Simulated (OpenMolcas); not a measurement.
## Single-point calculation, with input and output: C₂H₂CuN₂O₂ (charge −2) (part 1 of 2)

The run: single-point calculation of C₂H₂CuN₂O₂, charge −2, multiplicity 2. Method and program: NEVPT2/ANO-R1, sfX2C (OpenMolcas 26.06).

The geometry comes from this level: GFN2-xTB.

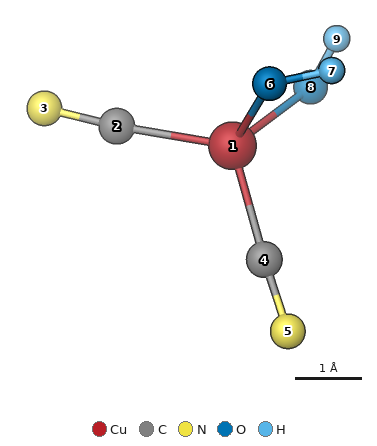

*The structure as given in the input (ball-and-stick view, seen at a tilt; atoms are numbered from 1 in the order of the input). Sticks mark near contacts.*

Bond lengths as drawn: Cu–O 1.90 to 1.92 Å, C–Cu 1.80 to 1.82 Å, C–N 1.16 Å and H–O 0.97 Å.

**Input**
```
&GATEWAY
  COORD
  9
  angstrom
  Cu       0.186430       0.094220      -0.034530
  C        1.966250      -0.139860       0.281380
  N        3.080240      -0.368360       0.500030
  C       -0.312610       1.758070      -0.513990
  N       -0.695150       2.815860      -0.785260
  O       -0.893120      -0.446020       1.452670
  H       -1.751660      -0.740830       1.123210
  O       -0.516950      -1.178450      -1.264170
  H       -1.063420      -1.794640      -0.759340
  BASIS = ANO-R1
  GROUP = NoSym
  RICD

&SEWARD

&RASSCF
  FILEORB = $CurrDir/step2.RasOrb
  SPIN = 2
  NACTEL = 15 0 0
  INACTIVE = 30
  RAS2 = 8
  ORBLISTING = Nothing
  ORBAPPEAR = Compact

&CASPT2
  SC-NEVPT2
```

Command:
```bash
export MOLCAS_MEM=1860
pymolcas step8.inp > step8.log
```

**What the program printed**
```
--- Start Module: gateway ---

                                              &GATEWAY

                       available to each process: 1.9 GB of memory, 1 thread

++    Symmetry information:
      ---------------------

                    Character Table for C1

                             E
                    a        1  x, y, xy, Rz, z, xz, Ry, yz, Rx, I
--

++    Basis set information:
      ----------------------

      Basis set label: CU.ANO-R...5S3P2D1F.

      Electronic valence basis set:
      ------------------
      Associated Effective Charge  29.000000 au
      Associated Actual Charge     29.000000 au
      Nuclear Model: Finite nucleus - Gaussian distribution
        Gaussian exponent, Xi/bohr**(-2):  2.76660E+08

      Shell  nPrim  nBasis  Cartesian Spherical Contaminant
         s      21       5        X
         p      13       3        X
         d       9       2                 X
         f       5       1                 X

      Basis set label: C.ANO-R...3S2P1D.

      Electronic valence basis set:
      ------------------
      Associated Effective Charge   6.000000 au
      Associated Actual Charge      6.000000 au
      Nuclear Model: Finite nucleus - Gaussian distribution
        Gaussian exponent, Xi/bohr**(-2):  6.80775E+08

      Shell  nPrim  nBasis  Cartesian Spherical Contaminant
         s      12       3        X
         p       7       2        X
         d       3       1                 X

      Basis set label: N.ANO-R...3S2P1D.

      Electronic valence basis set:
      ------------------
      Associated Effective Charge   7.000000 au
      Associated Actual Charge      7.000000 au
      Nuclear Model: Finite nucleus - Gaussian distribution
        Gaussian exponent, Xi/bohr**(-2):  6.28656E+08

      Shell  nPrim  nBasis  Cartesian Spherical Contaminant
         s      13       3        X
         p       8       2        X
         d       4       1                 X

      Basis set label: C.ANO-R...3S2P1D.

      Electronic valence basis set:
      ------------------
      Associated Effective Charge   6.000000 au
      Associated Actual Charge      6.000000 au
      Nuclear Model: Finite nucleus - Gaussian distribution
        Gaussian exponent, Xi/bohr**(-2):  6.80775E+08

      Shell  nPrim  nBasis  Cartesian Spherical Contaminant
         s      12       3        X
         p       7       2        X
         d       3       1                 X

      Basis set label: N.ANO-R...3S2P1D.

      Electronic valence basis set:
      ------------------
      Associated Effective Charge   7.000000 au
      Associated Actual Charge      7.000000 au
      Nuclear Model: Finite nucleus - Gaussian distribution
        Gaussian exponent, Xi/bohr**(-2):  6.28656E+08

      Shell  nPrim  nBasis  Cartesian Spherical Contaminant
         s      13       3        X
         p       8       2        X
         d       4       1                 X

      Basis set label: O.ANO-R...3S2P1D.

      Electronic valence basis set:
      ------------------
      Associated Effective Charge   8.000000 au
      Associated Actual Charge      8.000000 au
      Nuclear Model: Finite nucleus - Gaussian distribution
        Gaussian exponent, Xi/bohr**(-2):  5.86314E+08

      Shell  nPrim  nBasis  Cartesian Spherical Contaminant
         s      13       3        X
         p       8       2        X
         d       4       1                 X

      Basis set label: H.ANO-R...2S1P.

      Electronic valence basis set:
      ------------------
      Associated Effective Charge   1.000000 au
      Associated Actual Charge      1.000000 au
      Nuclear Model: Finite nucleus - Gaussian distribution
        Gaussian exponent, Xi/bohr**(-2):  2.12482E+09

      Shell  nPrim  nBasis  Cartesian Spherical Contaminant
         s       7       2        X
         p       4       1        X

      Basis set label: O.ANO-R...3S2P1D.

      Electronic valence basis set:
      ------------------
      Associated Effective Charge   8.000000 au
      Associated Actual Charge      8.000000 au
      Nuclear Model: Finite nucleus - Gaussian distribution
        Gaussian exponent, Xi/bohr**(-2):  5.86314E+08

      Shell  nPrim  nBasis  Cartesian Spherical Contaminant
         s      13       3        X
         p       8       2        X
         d       4       1                 X

      Basis set label: H.ANO-R...2S1P.

      Electronic valence basis set:
      ------------------
      Associated Effective Charge   1.000000 au
      Associated Actual Charge      1.000000 au
      Nuclear Model: Finite nucleus - Gaussian distribution
        Gaussian exponent, Xi/bohr**(-2):  2.12482E+09

      Shell  nPrim  nBasis  Cartesian Spherical Contaminant
         s       7       2        X
         p       4       1        X
--

++    Molecular structure info:
      -------------------------

                    ************************************************
                    **** Cartesian Coordinates / bohr, angstrom ****
                    ************************************************

     Center  Label                x              y              z                     x              y              z
        1      CU1              0.352302       0.178050      -0.065252              0.186430       0.094220      -0.034530
        2      C2               3.715674      -0.264297       0.531731              1.966250      -0.139860       0.281380
        3      N3               5.820810      -0.696100       0.944920              3.080240      -0.368360       0.500030
        4      C4              -0.590747       3.322271      -0.971300             -0.312610       1.758070      -0.513990
        5      N5              -1.313643       5.321204      -1.483926             -0.695150       2.815860      -0.785260
        6      O6              -1.687752      -0.842856       2.745148             -0.893120      -0.446020       1.452670
        7      H7              -3.310158      -1.399966       2.122559             -1.751660      -0.740830       1.123210
        8      O8              -0.976894      -2.226948      -2.388935             -0.516950      -1.178450      -1.264170
        9      H9              -2.009573      -3.391378      -1.434945             -1.063420      -1.794640      -0.759340

                    ***************************************
                    *    InterNuclear Distances / bohr    *
                    ***************************************

               1 CU1           2 C2            3 N3            4 C4            5 N5            6 O6
    1 CU1      0.000000
    2 C2       3.444464        0.000000
    3 N3       5.629313        2.188327        0.000000
    4 C4       3.405347        5.802399        7.805592        0.000000
    5 N5       5.589279        7.781692        9.644048        2.186572        0.000000
    6 O6       3.619727        5.867790        7.722750        5.688909        7.484695        0.000000
    7 H7       4.548655        7.292653        9.233463        6.266313        7.884601        1.824880
    8 O8       3.598649        5.865363        7.724433        5.740438        7.609667        5.364685
    9 H9       4.493921        6.813582        8.616448        6.877580        8.740470        4.906293

               7 H7            8 O8            9 H9
    7 H7       0.000000
    8 O8       5.146028        0.000000
    9 H9       4.279378        1.825492        0.000000

                    *******************************************
                    *    InterNuclear Distances / angstrom    *
                    *******************************************

               1 CU1           2 C2            3 N3            4 C4            5 N5            6 O6
    1 CU1      0.000000
    2 C2       1.822732        0.000000
    3 N3       2.978904        1.158013        0.000000
    4 C4       1.802032        3.070497        4.130541        0.000000
    5 N5       2.957719        4.117894        5.103410        1.157084        0.000000
    6 O6       1.915477        3.105101        4.086703        3.010441        3.960730        0.000000
    7 H7       2.407045        3.859106        4.886138        3.315990        4.172351        0.965685
    8 O8       1.904323        3.103816        4.087594        3.037709        4.026863        2.838869
    9 H9       2.378080        3.605592        4.559628        3.639459        4.625257        2.596299

               7 H7            8 O8            9 H9
    7 H7       0.000000
    8 O8       2.723161        0.000000
    9 H9       2.264549        0.966009        0.000000
--

            Nuclear Potential Energy            469.25985587 au

--- Stop Module: gateway /rc=_RC_ALL_IS_WELL_ ---
--- Module gateway spent 3 seconds ---

--- Start Module: seward ---

                                              &SEWARD

                       available to each process: 1.9 GB of memory, 1 thread

               SEWARD will generate:
                  Multipole Moment integrals up to order  2
                  Kinetic Energy integrals
                  Nuclear Attraction integrals (finite nuclei - Gaussian type)
                  One-Electron Hamiltonian integrals
                  Velocity integrals
                  Relativistic X2C integrals
                  Orbital angular momentum around (  0.5022   0.3944  -0.0708 )
                  Velocity quadrupole around (  0.5022   0.3944  -0.0708 )
                  Atomic mean-field integrals
                  RI decomposed two-electron repulsion integrals stored Cholesky style
                   - acCD auxiliary basis
                   - CD Threshold:   1.00E-04

                   Integrals are discarded if absolute value <: 1.00E-14
                   Integral cutoff threshold is set to       <: 1.00E-16

            Nuclear Potential Energy            469.25985587 au

      Basis set specifications :
      Symmetry species         a
      Basis functions          125

--- Stop Module: seward /rc=_RC_ALL_IS_WELL_ ---
--- Module seward spent 7 seconds ---

--- Start Module: rasscf ---

                                              &RASSCF

                       available to each process: 1.9 GB of memory, 1 thread

      Header of the ONEINT file:
      --------------------------

      OrdInt status: non-squared

      Cartesian coordinates in angstrom:
      -----------------------------------------------------
      No.  Label        X            Y            Z
      -----------------------------------------------------
       1   CU1        0.18643000   0.09422000  -0.03453000
       2   C2         1.96625000  -0.13986000   0.28138000
       3   N3         3.08024000  -0.36836000   0.50003000
       4   C4        -0.31261000   1.75807000  -0.51399000
       5   N5        -0.69515000   2.81586000  -0.78526000
       6   O6        -0.89312000  -0.44602000   1.45267000
       7   H7        -1.75166000  -0.74083000   1.12321000
       8   O8        -0.51695000  -1.17845000  -1.26417000
       9   H9        -1.06342000  -1.79464000  -0.75934000
      -----------------------------------------------------
      Nuclear repulsion energy =  469.25985587

++    Wave function specifications:
      -----------------------------

      Number of closed shell electrons          60
      Number of electrons in active shells      15
      Max number of holes in RAS1 space          0
      Max nr of electrons in RAS3 space          0
      Number of inactive orbitals               30
      Number of active orbitals                  8
      Number of secondary orbitals              87
      Spin quantum number                      0.5
      State symmetry                             1
--

++    Orbital specifications:
      -----------------------

      Symmetry species                           1
                                                 a
      Frozen orbitals                            0
      Inactive orbitals                         30
      Active orbitals                            8
      RAS1 orbitals                              0
      RAS2 orbitals                              8
      RAS3 orbitals                              0
      Secondary orbitals                        87
      Deleted orbitals                           0
      Number of basis functions                125
--

++    CI expansion specifications:
      ----------------------------

      Number of CSFs                             8
      Number of determinants                     8
      Number of root(s) required                 1
      Root chosen for geometry opt.              1
      CI root used                               1

      highest root included in the CI            1
      max. size of the explicit Hamiltonian      8
--

++    Optimization specifications:
      ----------------------------

      RASSCF algorithm: LK RI/DF
      Maximum number of macro iterations       200
      Maximum number of SX iterations          100
      Threshold for RASSCF energy            1.000E-08
      Threshold for max MO rotation          1.000E-01
      Threshold for max BLB element          1.000E-04
      Level shift parameter                  5.000E-01
      Make Quasi-Newton update
--

      The MO-coefficients are taken from the file:
      step2.RasOrb
      Title: RASSCF average (pseudo-natural) orbitals

      Total molecular charge   -2.00

      ************************************************************************************************************************
      *                                            Wave function control section                                             *
      ************************************************************************************************************************

                                         RASSCF iterations: Energy and convergence statistics
                                         ----------------------------------------------------
```

Timing: the OpenMolcas run behind this (9 atoms in its input) took 32 s of wall time on one thread of Intel Xeon at 2.8 GHz (Skylake/Cascade Lake). The host was shared with other jobs, which can slow a run.
